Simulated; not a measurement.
```sh
dft run in.yaml --threads 2 --pin off --events-out ev --progress --plain --max-ram 4352MiB
```

```yaml
crystal:
  periodic: [false, false, false]
  atoms:
    - {symbol: O, position_ang: [-0.686439, 0.212842, -0.514584]}
    - {symbol: C, position_ang: [0.175670, -0.317782, 0.178780]}
    - {symbol: S, position_ang: [1.165202, -1.076991, 1.001482]}
    - {symbol: H, position_ang: [-0.654423, 1.181931, -0.665688]}
basis:
  gaussian: {orbitals: def2-TZVPP}
total_charge: 1
hamiltonian: {xc: r2scan, dispersion: d4}
```

What structure does this define?

The species is CHOS(+). Its SMILES string is `O[C+]=S`. All atoms lie on one plane. Coordination: 1 O bent; 1 C linear.

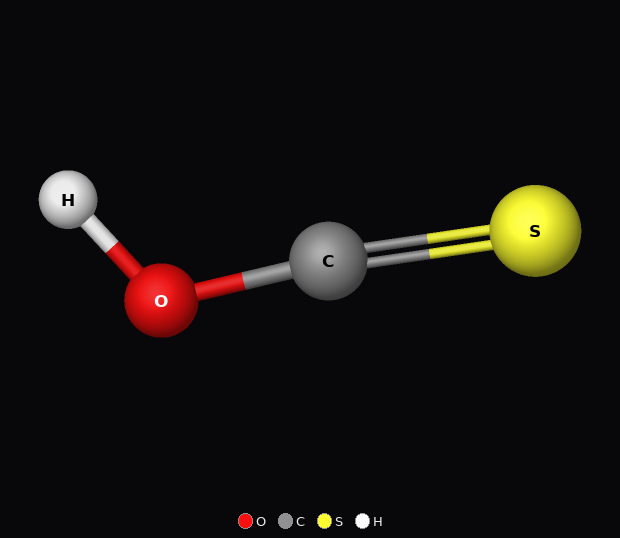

Cost: the r2SCAN-D4/def2-TZVPP run behind this (4 atoms in its input) took 1.5 s of wall time on 2 threads of Arm Neoverse V2. The host was shared, and the program was a development build.
